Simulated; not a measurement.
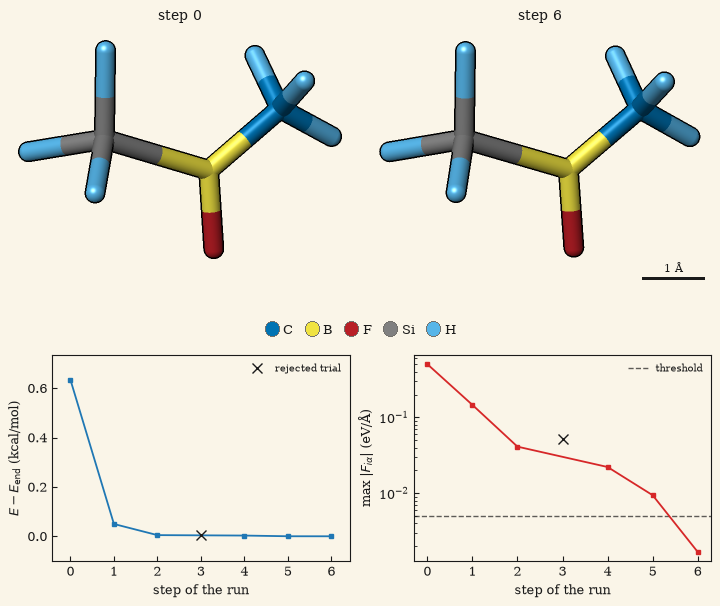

First and last geometry of a relaxation of CH6BFSi, with the history of the run. The picture is a stick view, seen at a tilt.

The start comes from PBE-D4/def2-SVP.

The calculation used RKS PBE0-D4/def2-TZVP. Set-up: force threshold 0.005 eV/Å; at most 150 steps.

Question: Read the history and describe the run.

Answer: It converged. The largest move after the best rigid fit is that of an H atom, 0.028 Å. By element the largest moves are H 0.028 Å, F 0.027 Å, B 0.015 Å, C 0.007 Å, Si 0.003 Å. Among the contacts that change: H–Si 1.507 → 1.489 Å, C–H 1.113 → 1.096 Å, B–F 1.343 → 1.332 Å, B–C 1.566 → 1.557 Å. Over 5 accepted moves (6 points after the start) the energy falls by 0.63 kcal/mol. Largest force component: 0.5 eV/Å at the start, 0.0017 eV/Å at the end. The line search rejected the trial step at point 3 of the run, counted from 0. The run took about 60 core-seconds on a shared host.
